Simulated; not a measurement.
# TaTc (Pm-3m): from the cell to its phonons

How does TaTc (Pm-3m) vibrate, and is this structure a minimum?

Method: DFT PBEsol, scalar-relativistic, plane waves, PAW; PAW set dft+soft_1.

## 1. Starting point

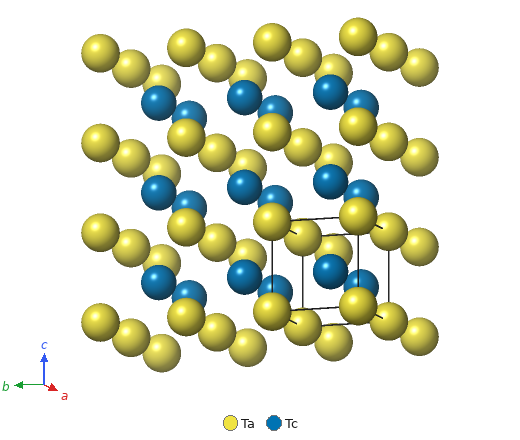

The cell as given, from a free direction (tantalum yellow, technetium blue). 2×3×3 cells are drawn. Some periodic images of atoms are drawn too.

## 2. Bringing the structure to rest

Harmonic phonons are second derivatives at a point where the forces vanish, and they are wanted at zero stress, so atoms and cell are relaxed first.

input.yaml reads:

```yaml
crystal:
  lattice:
    - [3.172, 0.0, 0.0]
    - [0.0, 3.172, 0.0]
    - [0.0, 0.0, 3.172]
  atoms:
    - { symbol: Ta, position: [0.0, 0.0, 0.0] }
    - { symbol: Tc, position: [0.5, 0.5, 0.5] }
kpoints:
  mp_grid: { grid: [14, 14, 14] }
hamiltonian:
  xc: pbesol
  pseudopotentials: { kind: paw, paw: { Ta: "soft_1/Ta.paw" }, xc_functional: pbe }
scf:
  occupations: { method: gaussian, width: 0.1 }
output:
  forces: true
  stress: true
  eigenvalues: true
  write_density: true
  write_potential: true
  elf: true
  volumetric_format: npy
relax:
  adjacent_minimum: "off"
  f_tol: 0.005
  max_steps: 80
  cell: { stress_tol: 0.05 }
```

Started as:

```bash
dft run input.yaml --threads 4 --pin off --max-ram 10240MiB --backend cpu --events-out ev --progress --plain --runs-dir out
```

Numbers of over 12 decimals in the logs are rounded to 6 here.

What it wrote:

```text
Engine: dft, aarch64-unknown-linux-gnu
Pseudopotentials: kind: paw
Pseudopotential: Ta, paw, valence charge 13, recommended cutoff 420 eV (normal), soft_1/Ta.paw
Pseudopotential: Tc, paw, valence charge 15, recommended cutoff 500 eV (normal), Tc.paw
Functional definition: PBEsol
  exchange = pbesol_x
  correlation = pbesol_c
Crystal: 2 atoms, lattice volume = 31.915 Å³
Basis set: ecut = 500 eV, 799 PW (Γ), exchange–correlation on 48×48×48 points (8 copies of the dense FFT grid, shifted against one another)
Bands: 18, of which v1, the nominal top of the filled ones, is band 14 counted from 1 (13 counted from 0)
Symmetry: 48 space group operations
Space group: Pm-3m (ITA 221), of the structure as read, at distance tolerance 3.2e-5 Å
k-points: 120 of 2744
Non-local potential: Ta, projectors of the file, l = 0: 3, l = 1: 2, l = 2: 2, l = 3: 1
Non-local potential: Tc, projectors of the file, l = 0: 3, l = 1: 3, l = 2: 2, l = 3: 2
PAW form: soft (Blöchl's): semilocal exchange-correlation on the pseudo side does not see the compensation charge
PAW frozen core: Ta, regenerated for the run's functional, and the local potential with it (the file was generated under x = pbe(κ = 0.804, μ = 0.219515), c = pbe(β = 0.066725))
PAW frozen core: Tc, regenerated for the run's functional, and the local potential with it (the file was generated under x = pbe(κ = 0.804, μ = 0.219515), c = pbe(β = 0.066725))
PAW one-centre angular grid: Ta, 590 points (default); XC on 64 Gauss nodes
PAW one-centre angular grid: Tc, 590 points (default); XC on 64 Gauss nodes
Initial density: superposition of atomic densities (chi_scale 0.1, normalization cell, long waves kept (reshape's long-wave potential 0.00 eV rms))
Initial wavefunctions: pseudopotential atomic-orbital guess
Functional: x = pbesol(κ = 0.804, μ = 0.123457), c = pbesol(β = 0.046)
SCF iter   1: F=—  HF=-15146.447065 eV  |F-HF|=—  |Δ(HF+E_count)|=         —  Δρ=6.78e-2  dr2=1.05e0  ethr=3.10e-3  ⟨swp⟩=4.9  Hψ=8797  notcnv=0
preconditioner: auto → none  [metal: Δε(μ)=0.052 eV  Ē_g=5.418 eV  σ=0.100 eV  W_gap=0.28  n_scr=6 (ndim 8)  ℏωp=22.8 eV  f_vac=0.000  D(μ)=0.51/eV (n_scr^D=0)  sad-step TF]
SCF iter   2: F=—  HF=-15146.177650 eV  |F-HF|=—  |Δ(HF+E_count)|=   2.69e-1  Δρ=3.72e-2  dr2=3.27e-1  ethr=3.10e-3  ⟨swp⟩=2.0  Hψ=3593  notcnv=0  defer=3
SCF iter   3: F=—  HF=-15146.060182 eV  |F-HF|=—  |Δ(HF+E_count)|=   1.17e-1  Δρ=3.16e-3  dr2=1.21e-3  ethr=1.17e-3  ⟨swp⟩=2.9  Hψ=4202  notcnv=0  defer=3
SCF iter   4: F=—  HF=-15146.060166 eV  |F-HF|=—  |Δ(HF+E_count)|=   1.58e-5  Δρ=5.48e-4  dr2=6.56e-5  ethr=4.32e-6  ⟨swp⟩=2.3  Hψ=3950  notcnv=0  defer=3
SCF iter   5: F=—  HF=-15146.060163 eV  |F-HF|=—  |Δ(HF+E_count)|=   3.05e-6  Δρ=6.25e-5  dr2=7.98e-7  ethr=2.34e-7  ⟨swp⟩=2.5  Hψ=3520  notcnv=0  defer=3
SCF iter   6: F=-15146.060163 eV  HF=-15146.060163 eV  |F-HF|=1.04e-8  |Δ(HF+E_count)|=   1.88e-7  Δρ=5.85e-6  dr2=1.31e-8  ethr=3.57e-10  ⟨swp⟩=9.2  Hψ=14279  notcnv=0
SCF 1 converged in 6 iterations: F = -15146.060163 eV  dr2 = 1.31e-8
  greatest PAW one-centre occupation: 0.999 electrons in one spin orbital (limit 2), on the Ta atom at site 0 (counted from 0), in its partial waves of l = 0
relax step   1: F+E_penalty+E_count = -15146.06016279 eV  Δ(F+E_penalty+E_count) = +0.000e0 eV  max|allowed force component| = 2.945e-29 eV/Å  Δτ_max = 0.0000 Å  P = -4.846 GPa  Ω = 31.915 Å³  (6 SCF iters, dr2 threshold 1.00e-7 eV, accepted)
Crystal: 2 atoms, lattice volume = 29.973 Å³
Basis set: ecut = 500 eV, 751 PW (Γ), exchange–correlation on 48×48×48 points (8 copies of the dense FFT grid, shifted against one another)
Initial density: handed on by an earlier stage of this run
Initial wavefunctions: those handed on with the density
iter 1 solved again at ethr=4.54e-5 eV; its pass at ethr=3.10e-3 eV (dr2=1.27e-2 eV) is discarded
SCF iter   1: F=—  HF=-15146.015096 eV  |F-HF|=—  |Δ(HF+E_count)|=         —  Δρ=5.26e-3  dr2=1.28e-2  ethr=4.54e-5  ⟨swp⟩=1.0  Hψ=12350  notcnv=0
preconditioner: auto → none  [metal: Δε(μ)=0.011 eV  Ē_g=5.522 eV  σ=0.100 eV  W_gap=0.06  n_scr=6 (ndim 8)  ℏωp=23.5 eV  f_vac=0.000  D(μ)=0.76/eV (n_scr^D=6)]
SCF iter   2: F=—  HF=-15146.013415 eV  |F-HF|=—  |Δ(HF+E_count)|=   1.68e-3  Δρ=1.86e-3  dr2=1.23e-3  ethr=4.54e-5  ⟨swp⟩=1.6  Hψ=2237  notcnv=0
SCF iter   3: F=—  HF=-15146.013235 eV  |F-HF|=—  |Δ(HF+E_count)|=   1.80e-4  Δρ=3.21e-4  dr2=1.01e-5  ethr=4.38e-6  ⟨swp⟩=2.0  Hψ=2377  notcnv=0
SCF iter   4: F=—  HF=-15146.013241 eV  |F-HF|=—  |Δ(HF+E_count)|=   6.36e-6  Δρ=4.11e-5  dr2=2.53e-7  ethr=3.62e-8  ⟨swp⟩=2.5  Hψ=3283  notcnv=0
iter 5 did not close the SCF: its close was put off for the readings that it lacked (scf_convergence_deferred on its scf_iter line)
SCF iter   5: F=-15146.013241 eV  HF=-15146.013241 eV  |F-HF|=2.18e-11  |Δ(HF+E_count)|=   5.65e-8  Δρ=3.95e-6  dr2=1.17e-9  ethr=9.02e-10  ⟨swp⟩=2.0  Hψ=3542  notcnv=0
SCF iter   6: F=-15146.013241 eV  HF=-15146.013241 eV  |F-HF|=3.46e-11  |Δ(HF+E_count)|=  4.46e-10  Δρ=5.34e-7  dr2=5.57e-11  ethr=4.17e-12  ⟨swp⟩=4.5  Hψ=11047  notcnv=0
SCF 2 converged in 6 iterations: F = -15146.013241 eV  dr2 = 5.57e-11
relax step   2: F+E_penalty+E_count = -15146.01324104 eV  Δ(F+E_penalty+E_count) = +4.692e-2 eV  max|allowed force component| = 6.442e-30 eV/Å  Δτ_max = 0.0000 Å  P = +13.573 GPa  Ω = 29.973 Å³  energy of the carried Pulay correction = +2.076e-4 eV  (6 SCF iters, dr2 threshold 2.00e-7 eV, rejected (line search))
Crystal: 2 atoms, lattice volume = 31.380 Å³
iter 1 solved again at ethr=2.87e-5 eV; its pass at ethr=3.10e-3 eV (dr2=8.03e-3 eV) is discarded
SCF iter   1: F=—  HF=-15146.070072 eV  |F-HF|=—  |Δ(HF+E_count)|=         —  Δρ=4.00e-3  dr2=8.14e-3  ethr=2.87e-5  ⟨swp⟩=1.0  Hψ=12239  notcnv=0
preconditioner: auto → none  [metal: Δε(μ)=0.051 eV  Ē_g=5.264 eV  σ=0.100 eV  W_gap=0.28  n_scr=6 (ndim 8)  ℏωp=23.0 eV  f_vac=0.000  D(μ)=0.63/eV (n_scr^D=0)]
SCF iter   2: F=—  HF=-15146.069064 eV  |F-HF|=—  |Δ(HF+E_count)|=   1.01e-3  Δρ=1.39e-3  dr2=7.52e-4  ethr=2.87e-5  ⟨swp⟩=1.6  Hψ=2240  notcnv=0
SCF iter   3: F=—  HF=-15146.068962 eV  |F-HF|=—  |Δ(HF+E_count)|=   1.03e-4  Δρ=2.47e-4  dr2=6.54e-6  ethr=2.69e-6  ⟨swp⟩=2.0  Hψ=2352  notcnv=0
SCF iter   4: F=—  HF=-15146.068963 eV  |F-HF|=—  |Δ(HF+E_count)|=   1.05e-6  Δρ=3.37e-5  dr2=2.00e-7  ethr=2.34e-8  ⟨swp⟩=2.5  Hψ=3308  notcnv=0
SCF iter   5: F=—  HF=-15146.068966 eV  |F-HF|=—  |Δ(HF+E_count)|=   2.64e-6  Δρ=3.25e-6  dr2=1.02e-9  ethr=7.14e-10  ⟨swp⟩=2.0  Hψ=3530  notcnv=0
SCF iter   6: F=—  HF=-15146.068966 eV  |F-HF|=—  |Δ(HF+E_count)|=  2.02e-10  Δρ=4.75e-7  dr2=6.02e-11  ethr=1.00e-12  ⟨swp⟩=6.2  Hψ=10013  notcnv=0
SCF iter   7: F=-15146.068966 eV  HF=-15146.068966 eV  |F-HF|=9.09e-12  |Δ(HF+E_count)|=  1.09e-11  Δρ=5.45e-8  dr2=4.69e-13  ethr=1.00e-12  ⟨swp⟩=5.3  Hψ=8401  notcnv=0
the search or the solves at the SCF's close seem to have found levels that the self-consistency loop had missed (the run counts 1). By its estimate they hold under 1e-12 electrons; where the run keeps them, the occupations were computed again with them
SCF 3 converged in 7 iterations: F = -15146.068966 eV  dr2 = 4.69e-13
relax step   3: F+E_penalty+E_count = -15146.06896559 eV  Δ(F+E_penalty+E_count) = -8.803e-3 eV  max|allowed force component| = 2.025e-29 eV/Å  Δτ_max = 0.0000 Å  P = -0.329 GPa  Ω = 31.380 Å³  energy of the carried Pulay correction = +5.589e-5 eV  (7 SCF iters, accepted)
[...]
relax step   4: F+E_penalty+E_count = -15146.06900797 eV  Δ(F+E_penalty+E_count) = -4.238e-5 eV  max|allowed force component| = 1.183e-29 eV/Å  Δτ_max = 0.0000 Å  P = +0.009 GPa  Ω = 31.342 Å³  energy of the carried Pulay correction = +5.993e-5 eV  (6 SCF iters, dr2 threshold 2.00e-7 eV, accepted)
Initial wavefunctions: pseudopotential atomic-orbital guess (no wavefunctions were taken with the density)
iter 1 solved again at ethr=8.33e-10 eV; its pass at ethr=3.10e-3 eV (dr2=2.33e-7 eV) is discarded
SCF iter   1: F=—  HF=-15146.068956 eV  |F-HF|=—  |Δ(HF+E_count)|=         —  Δρ=2.01e-5  dr2=1.07e-8  ethr=8.33e-10  ⟨swp⟩=3.9  Hψ=16545  notcnv=0
SCF iter   2: F=—  HF=-15146.068959 eV  |F-HF|=—  |Δ(HF+E_count)|=   3.40e-6  Δρ=9.81e-6  dr2=2.33e-9  ethr=3.84e-11  ⟨swp⟩=2.1  Hψ=3682  notcnv=0
SCF iter   3: F=—  HF=-15146.068959 eV  |F-HF|=—  |Δ(HF+E_count)|=   2.61e-9  Δρ=7.16e-7  dr2=6.77e-11  ethr=8.34e-12  ⟨swp⟩=2.4  Hψ=3757  notcnv=0
iter 4 did not close the SCF: its close was put off for the readings that it lacked (scf_convergence_deferred on its scf_iter line)
SCF iter   4: F=-15146.068959 eV  HF=-15146.068959 eV  |F-HF|=1.09e-11  |Δ(HF+E_count)|=  1.64e-11  Δρ=1.51e-7  dr2=4.61e-12  ethr=1.00e-12  ⟨swp⟩=1.0  Hψ=2160  notcnv=0
iter 5 did not close the SCF: its close was put off for the readings that it lacked (scf_convergence_deferred on its scf_iter line)
SCF iter   5: F=-15146.068959 eV  HF=-15146.068959 eV  |F-HF|=0.00e0  |Δ(HF+E_count)|=  7.28e-12  Δρ=2.37e-8  dr2=1.52e-13  ethr=1.00e-12  ⟨swp⟩=1.0  Hψ=2160  notcnv=0
iter 6 did not close the SCF: its close was put off for the readings that it lacked (scf_convergence_deferred on its scf_iter line)
SCF iter   6: F=-15146.068959 eV  HF=-15146.068959 eV  |F-HF|=3.64e-12  |Δ(HF+E_count)|=  1.82e-12  Δρ=4.49e-9  dr2=2.62e-15  ethr=1.00e-12  ⟨swp⟩=1.0  Hψ=2160  notcnv=0
iter 7 did not close the SCF: its close was put off for the readings that it lacked (scf_convergence_deferred on its scf_iter line)
SCF iter   7: F=-15146.068959 eV  HF=-15146.068959 eV  |F-HF|=5.46e-12  |Δ(HF+E_count)|=    0.00e0  Δρ=5.72e-10  dr2=8.50e-17  ethr=1.00e-12  ⟨swp⟩=1.0  Hψ=2160  notcnv=0
SCF iter   8: F=-15146.068959 eV  HF=-15146.068959 eV  |F-HF|=0.00e0  |Δ(HF+E_count)|=  1.82e-12  Δρ=8.13e-11  dr2=1.27e-18  ethr=1.00e-12  ⟨swp⟩=1.7  Hψ=5034  notcnv=0
SCF 5 converged in 8 iterations: F = -15146.068959 eV  dr2 = 1.27e-18
relax step   5: F+E_penalty+E_count = -15146.06895896 eV  Δ(F+E_penalty+E_count) = +4.901e-5 eV  max|allowed force component| = 1.328e-29 eV/Å  Δτ_max = 0.0000 Å  P = +0.004 GPa  Ω = 31.342 Å³  stress off target by 4.15e-3 GPa  SCF on the basis re-selected at this cell (its energy is not comparable with the rows above)  (8 SCF iters)
basis re-selected at this cell: Δ(F+E_penalty+E_count) = +4.901e-5 eV, ΔP = -0.005 GPa vs the last step (what re-selecting the basis moved, of the pressure what is left beyond the Pulay correction that the steps carried, after the strain that the cell walked since its last selection, with what the two solves' SCF thresholds leave and, on support functions, any second-order correction that the steps lacked; it is no m [...]
SCF converged after 8 iterations
Free energy (F): -15146.068959 eV
Harris-Foulkes:  -15146.068959 eV  (|F-HF|=0.00e0)
Internal energy: -15146.065772 eV  (E = F + TS)
E sigma→0 (E₀):  -15146.067366 eV
Entropy (-TS):   -0.003187 eV (-1.593 meV/atom)
Fermi energy:    21.283872 eV
--- Per-component energies (eV) ---
  E_band       = -147.717358
  E_kinetic    = 1017.243432
  E_local      = -1746.953577  (includes V_loc(G=0)·N_el)
  E_nonlocal   = 279.888880
  E_hartree    = 528.823612
  E_xc         = -557.541207
  E_vxc        = -528.592899  (∫ρ·V_xc dr)
  E_paw        = -11400.994019  (= ΣΔE_a)
  E_vpaw       = -226.950451  (= ΣTr[D̂ρ^β])
  E_aug_tail   = 0.000033  (compensation charges beyond the density's cutoff)
  E_ewald      = -3266.973484
  E_core_change = 0.440557  (= ΣΔE_core)
  E_smearing   = -0.003187  (= −TS)
  E_closure    = -0.000000  (closes the sum)
  Σ components = -15146.068959   (vs F -15146.068959, Δ=0.00e0)
--- Forces (eV/Å), atoms counted from 1 ---
  atom   1  Ta     0.00000000    -0.00000000     0.00000000
  atom   2  Tc    -0.00000000     0.00000000     0.00000000
  max |Σ_I F_I| component: 2.60e-29 eV/Å
--- Stress (GPa, compression-positive) ---
        0.004146      -0.000000      -0.000000
       -0.000000       0.004146      -0.000000
       -0.000000      -0.000000       0.004146
  P = ⅓ Tr σ = 0.0041 GPa (0.041 kbar)
--- Band table (eV; the first three rows and the last of 120) ---
  k-point 0: bands = [... 10 lower, 15.8430, 19.9908, 19.9908, 19.9908, 23.4043, 23.4043, 26.4900, 26.4900]
  k-point 1: bands = [... 10 lower, 15.9414, 19.9787, 19.9787, 20.0366, 23.2405, 23.4605, 26.0231, 26.0231]
  k-point 2: bands = [... 10 lower, 16.2201, 19.9510, 19.9510, 20.1713, 22.7834, 23.6177, 25.0864, 25.0864]
  k-point 119: bands = [... 10 lower, 18.4293, 18.9834, 18.9834, 18.9834, 22.6719, 22.6719, 26.2757, 26.2757]
--- Relaxed structure (4 steps of the walk, 3 accepted, 1 SCFs on fresh bases) ---
  F+E_penalty+E_count = -15146.06895896 eV   max|allowed force component| = 1.328e-29 eV/Å   (the final SCF, on the basis selected at the relaxed cell)
  cell:  # Å, volume = 31.3422 Å³
    - [3.152896, 0, 0]
    - [0, 3.152896, 0.0]
    - [0, 0.0, 3.152896]
  atoms:
    - { symbol: Ta, position: [0, 0, 0] }
    - { symbol: Tc, position: [0.5, 0.5, 0.5] }
```

Run time: 7 s. Hardware: 4 threads of Arm Neoverse V1, shared host; peak memory 0.41 GiB.

Step by step:

```tsv
step	energy less that of the first step (eV)	largest force component (eV/Å)	pressure (GPa)	volume (Å³)
1	0.0000	0.0000	-4.85	31.92
2	0.0469	0.0000	13.57	29.97
3	-0.0088	0.0000	-0.33	31.38
4	-0.0088	0.0000	0.01	31.34
5*	-0.0088	0.0000	0.00	31.34
```

Relaxation steps marked * repeat the geometry before them on a plane-wave basis chosen anew for their cell, so energy and pressure can jump there. Relaxation step 2 was tried and not accepted.

Forces are held to the 48 operations that the run works with; a distortion that breaks them can't arise in this run.

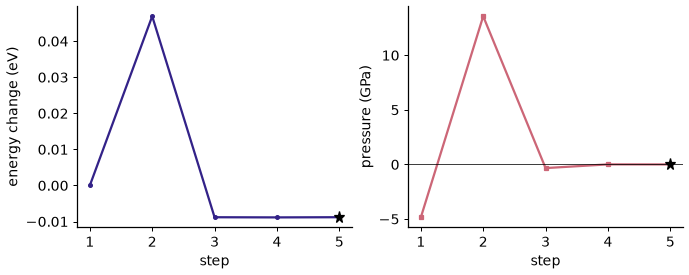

Energy and pressure along the relaxation. Stars mark steps on a basis chosen anew.

```tsv
conventional cell, symmetrised	before	after	change
a (Å)	3.172	3.153	-0.6 %
b (Å)	3.172	3.153	-0.6 %
c (Å)	3.172	3.153	-0.6 %
volume (Å³/atom)	15.96	15.67	-1.8 %
```

The relaxed structure:

```cif
data_structure
_symmetry_space_group_name_H-M 'P 1'
_symmetry_Int_Tables_number 1
_cell_length_a 3.1529
_cell_length_b 3.1529
_cell_length_c 3.1529
_cell_angle_alpha 90.000
_cell_angle_beta 90.000
_cell_angle_gamma 90.000
_cell_volume 31.34
loop_
_atom_site_label
_atom_site_type_symbol
_atom_site_fract_x
_atom_site_fract_y
_atom_site_fract_z
_atom_site_occupancy
Ta1 Ta 0.00000 0.00000 0.00000 1
Tc2 Tc 0.50000 0.50000 0.50000 1
```

This step gave:

```
pressure          : 0.004146 GPa
volume per atom   : 15.67 Å³
gap on the k-mesh : 0 eV
```

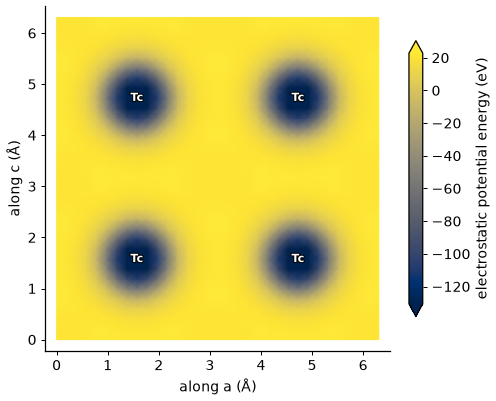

Electrostatic potential energy in the ac plane at fractional y = 0.500, with atoms of Tc within 0.2 Å of it. With pseudopotentials it is smooth inside the atoms' cores, unlike the true potential.

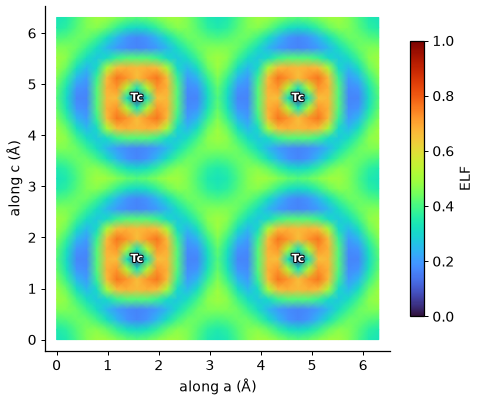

ELF in the ac plane at fractional y = 0.500, with atoms of Tc within 0.2 Å of it. It is the smooth field of the valence electrons, not physical close to the nuclei.

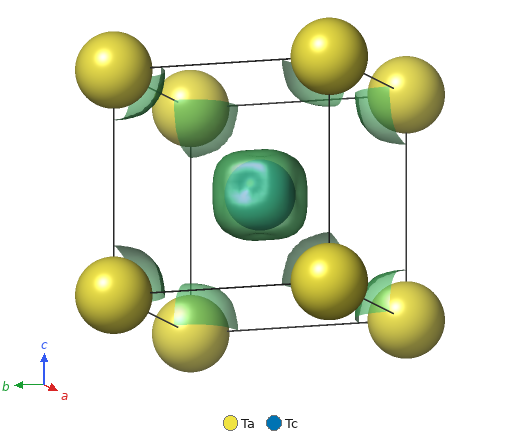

Surface of ELF = 0.69.

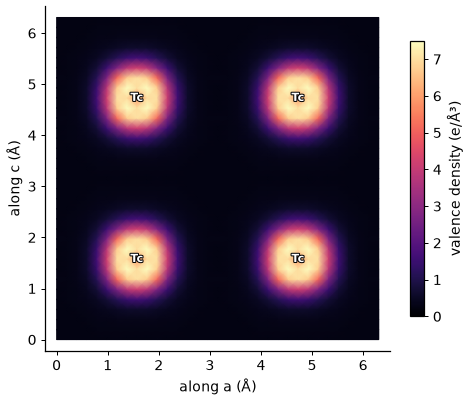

Valence density in the ac plane at fractional y = 0.500, with atoms of Tc within 0.2 Å of it. It is the smooth field of the valence electrons, not physical close to the nuclei.

In this step the volume went from 15.96 to 15.67 Å³/atom.

## 3. Tight relaxation

Phonons need a cell at rest on their own settings, so the relaxation is repeated with tight tolerances on forces and stress, using the mesh and the filling of the phonon run that follows.

input.yaml reads:

```yaml
crystal:
  lattice:
    - [3.1528961422, 0.0, 0.0]
    - [0.0, 3.1528961422, 0.0]
    - [0.0, 0.0, 3.1528961422]
  atoms:
    - { symbol: Ta, position: [0.0, 0.0, 0.0] }
    - { symbol: Tc, position: [0.5, 0.5, 0.5] }
kpoints:
  mp_grid: { grid: [16, 16, 16] }
hamiltonian:
  xc: pbesol
  pseudopotentials: { kind: paw, paw: { Ta: "soft_1/Ta.paw" }, xc_functional: pbe }
scf:
  occupations: { method: methfessel_paxton, width: 0.2 }
output:
  forces: true
  stress: true
  eigenvalues: true
relax:
  adjacent_minimum: "off"
  f_tol: 0.001
  max_steps: 60
  cell: { stress_tol: 0.01 }
```

What it wrote:

```text
[...]
Crystal: 2 atoms, lattice volume = 31.342 Å³
Basis set: ecut = 500 eV, 799 PW (Γ), exchange–correlation on 48×48×48 points (8 copies of the dense FFT grid, shifted against one another)
Bands: 18, of which v1, the nominal top of the filled ones, is band 14 counted from 1 (13 counted from 0)
Symmetry: 48 space group operations
[...]
k-points: 165 of 4096
[...]
k-point 164: bands = [... 10 lower, 18.4460, 18.9996, 18.9996, 18.9996, 22.6921, 22.6921, 26.2993, 26.2993]
--- Relaxed structure (3 steps of the walk, 2 accepted, 1 SCFs on fresh bases) ---
[...]
cell:  # Å, volume = 31.3209 Å³
    - [3.152183, 0, 0.0]
    - [0, 3.152183, 0.0]
    - [0.0, 0.0, 3.152183]
  atoms:
    - { symbol: Ta, position: [0, 0, 0] }
    - { symbol: Tc, position: [0.500000, 0.500000, 0.500000] }
[key lines of the parts left out:]
SCF converged after 3 iterations
Free energy (F): -15146.069473 eV
Fermi energy:    21.329965 eV
P = ⅓ Tr σ = -0.0008 GPa (-0.008 kbar)
```

The job ended after 6.4 s (4 threads; peak memory 0.43 GiB).

Little changed from the start: no atom moved by 0.005 Å and no cell edge by 0.1 %.

This step gave:

```yaml
pressure: -7.70e-4 GPa
volume_per_atom: 15.66 Å³
```

The forces vanish by symmetry and the pressure is -0.001 GPa, within the tolerances set. The cell now holds 15.66 Å³/atom.

[end of part 1 of 2]

[Logs are printed without paths, hosts, clocks, repeated set-up lines and the standing remarks that a program may print on its own settings, such as how far it seeks lower states.]

[Hosts, paths, dates, database ids (printed as entryN), source tags and the programs' standing remarks are cut or masked in the printed files.]
